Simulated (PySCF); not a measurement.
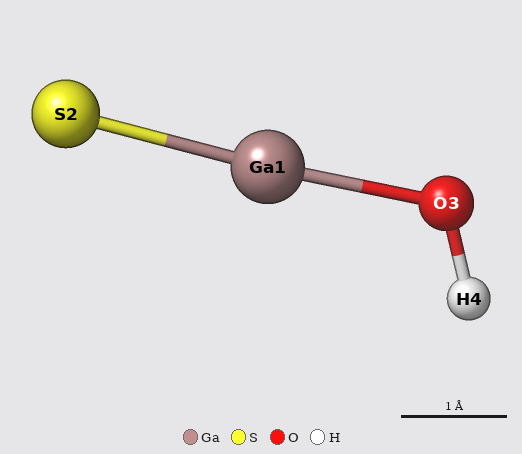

Numbered structure. Computed geometry: PBE0/def2-TZVP optimisation.

Which atoms are bonded, and how long are the bonds?

```tsv
bond	length (Å)
Ga1–S2	2.009
Ga1–O3	1.750
O3–H4	0.961
```

The run behind this (4 atoms in its input) took 51 s of wall time on 2 threads of Arm Neoverse V2. The host was shared, so the time is rough.
